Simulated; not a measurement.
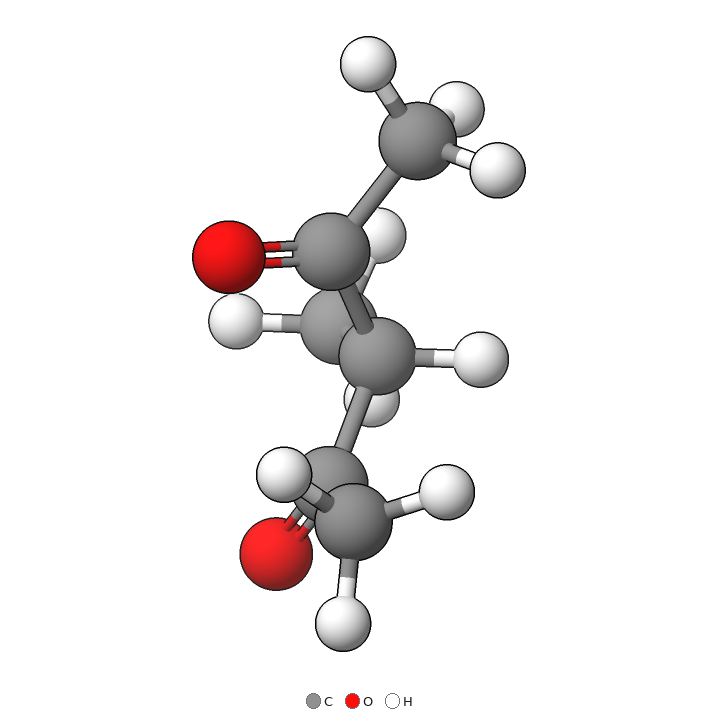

The picture shows the input geometry.

The calculation was set up as follows.

```yaml
crystal:
  periodic: [false, false, false]
  atoms:
    - {symbol: C, position_ang: [-2.043273, 1.031140, -0.075325]}
    - {symbol: C, position_ang: [-0.547811, 0.928897, -0.175752]}
    - {symbol: O, position_ang: [0.122059, 1.790959, -0.687103]}
    - {symbol: C, position_ang: [0.093221, -0.308555, 0.436711]}
    - {symbol: C, position_ang: [0.388503, -0.039520, 1.907647]}
    - {symbol: C, position_ang: [1.346468, -0.731091, -0.323358]}
    - {symbol: C, position_ang: [1.204312, -0.930002, -1.805621]}
    - {symbol: O, position_ang: [2.389536, -0.913457, 0.248628]}
    - {symbol: H, position_ang: [-2.372893, 2.032078, -0.347343]}
    - {symbol: H, position_ang: [-2.493029, 0.303884, -0.759303]}
    - {symbol: H, position_ang: [-2.389252, 0.776236, 0.929130]}
    - {symbol: H, position_ang: [-0.620576, -1.139361, 0.353955]}
    - {symbol: H, position_ang: [1.092347, 0.787855, 2.003867]}
    - {symbol: H, position_ang: [-0.522830, 0.206836, 2.456046]}
    - {symbol: H, position_ang: [0.844530, -0.917784, 2.363668]}
    - {symbol: H, position_ang: [1.215812, 0.051496, -2.286733]}
    - {symbol: H, position_ang: [2.038025, -1.521270, -2.179994]}
    - {symbol: H, position_ang: [0.254863, -1.408331, -2.059112]}
basis:
  gaussian: {orbitals: def2-SVP}
hamiltonian: {xc: {name: r2SCAN}, dispersion: d3bjatm}
md: {timestep: 1 fs, n_steps: 50, ensemble: nvt_langevin, temperature: 500, initial_velocities: maxwell_boltzmann, friction: 0.01, seed: 964}
```

Command:

```sh
dft run in.yaml --threads 2 --pin off --events-out ev --progress --plain --max-ram 20480MiB --backend cpu
```

Output (its end):

```
mean field -10464.83225047 eV, -384.5754918867 hartree, gradient 2.7e-5 eV, S^2 0.000000; 1 other end points of the search recorded, 0 dependent functions left out
the calculation of the forces begins
reference -10464.83226153 eV, -384.5754922931 hartree; 31, 31 occupied and 131, 131 virtual orbitals, 1814 factors
md step    50: t =    50.00 fs  T =   334.9 K  F+E_penalty+E_count = -10464.95952913 eV  E_kin = 0.779184 eV  (31 SCF iters, 3 dispersion substeps)
Total energy: -10464.95954019 eV, -384.5801696975 hartree
Atom 0 at    -2.063846     1.078168     0.212863 Å, force    -1.294045    -0.281337     0.007390 eV/Å
Atom 1 at    -0.624227     0.911870    -0.176082 Å, force     1.045217     0.985451     0.392672 eV/Å
Atom 2 at     0.004671     1.863381    -0.613843 Å, force    -0.252983    -0.594341    -0.216992 eV/Å
Atom 3 at     0.087529    -0.361864     0.245180 Å, force    -0.061195    -0.556719     0.476390 eV/Å
Atom 4 at     0.317354    -0.262189     1.774470 Å, force     0.837743    -0.839642    -0.594952 eV/Å
Atom 5 at     1.385445    -0.697831    -0.449597 Å, force     3.646667    -2.204306     0.416786 eV/Å
Atom 6 at     1.326813    -1.017340    -1.954620 Å, force     1.022884    -0.063606     0.196990 eV/Å
Atom 7 at     2.439560    -0.993071     0.182571 Å, force    -3.053513     1.369627    -1.472671 eV/Å
Atom 8 at    -2.491073     1.788281    -0.571809 Å, force     0.043281    -0.899009     1.001588 eV/Å
Atom 9 at    -2.619964     0.067071     0.306485 Å, force     0.586800     1.556064    -0.281154 eV/Å
Atom 10 at    -2.127182     1.596618     1.226658 Å, force     0.121734    -0.479914    -1.037890 eV/Å
Atom 11 at    -0.574126    -1.238668    -0.012499 Å, force     0.244068     0.397081     0.353062 eV/Å
Atom 12 at     0.840777     0.667411     2.046429 Å, force     0.162091    -0.176490    -0.124058 eV/Å
Atom 13 at    -0.609140    -0.291861     2.283858 Å, force    -1.511347     0.186347     0.751032 eV/Å
Atom 14 at     0.867284    -1.160952     2.140577 Å, force     0.074967     0.615756    -0.317943 eV/Å
Atom 15 at     0.478596    -0.503122    -2.334633 Å, force    -0.910307     1.067116    -0.964090 eV/Å
Atom 16 at     2.290067    -0.734736    -2.531789 Å, force    -1.443189    -0.572270     1.010396 eV/Å
Atom 17 at     1.020101    -2.087350    -2.133404 Å, force     0.741128     0.490195     0.403445 eV/Å
Dipole moment:    -0.795441    -0.293194     0.007074 e Å
```

Self-consistency was reached.

Timing: the calculation behind this (18 atoms in its input) took 4.3 min of wall time on 2 threads of AMD EPYC 7R13. The host was shared with other jobs. The program was a development build.
